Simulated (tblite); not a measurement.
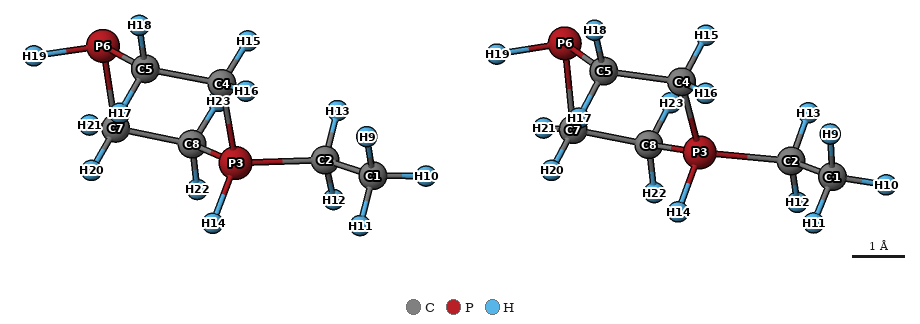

Two geometries of C6H15P2 (charge +1), drawn at one scale. One is the start of a relaxation, the other its converged end. The picture is a ball-and-stick view, seen from a free direction.

Theory: GFN2-xTB geometry optimisation, gas phase (tblite 0.8.0). 

### Which geometry has the lower energy?

The right one is the relaxed one. H14 moves most after the best rigid fit: 0.28 Å. Largest moves by element: H 0.28 Å, P 0.26 Å, C 0.12 Å. Among the contacts that change: P6–C7 1.850 → 1.879 Å, P3–H14 1.404 → 1.383 Å, C2–P3 1.795 → 1.815 Å, C2–H13 1.076 → 1.095 Å. Among the angles between lasting bonds that change: C4–P3–C8 101.7° → 110.7°, C2–P3–C8 103.3° → 112.0°, C4–P3–H14 115.1° → 106.4°. Over 65 geometry steps the energy falls by 0.367 eV.
